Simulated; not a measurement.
```sh
dft run in.yaml --threads 2 --pin off --events-out ev --progress --plain --max-ram 4352MiB
```

```yaml
crystal:
  periodic: [false, false, false]
  atoms:
    - {symbol: Cl, position_ang: [-1.176284, 0.649877, 2.295612]}
    - {symbol: Si, position_ang: [-0.682159, -0.645466, 0.824205]}
    - {symbol: C, position_ang: [0.285043, -0.236512, -0.617778]}
    - {symbol: Br, position_ang: [-1.424650, -2.680661, 1.090047]}
basis:
  gaussian: {orbitals: def2-TZVPP}
hamiltonian: {xc: {name: B3LYP}, dispersion: d4}
```

What structure does this define?

It has 4 atoms: 1 carbon, 1 bromine, 1 chlorine and 1 silicon (CBrClSi). The point group is Cs. All atoms lie on one plane. Coordination: 1 Si trigonal planar.

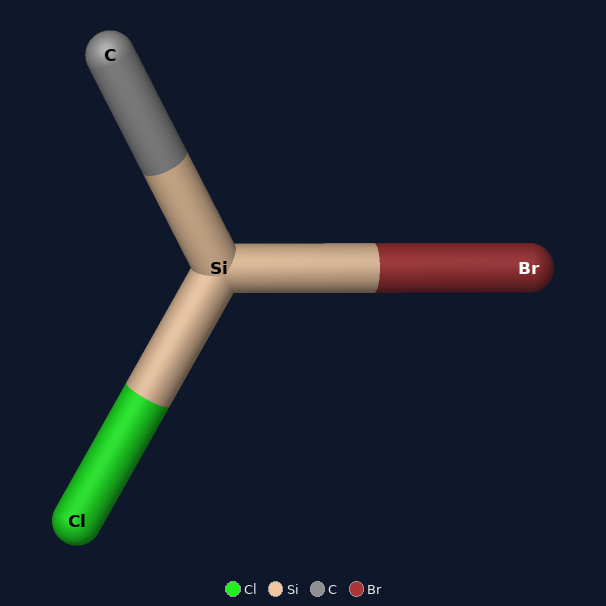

The B3LYP-D4/def2-TZVPP run behind this (4 atoms in its input) took 4.7 s of wall time on 2 threads of Arm Neoverse V1. The host was shared, so the time is rough. The program was a development build.
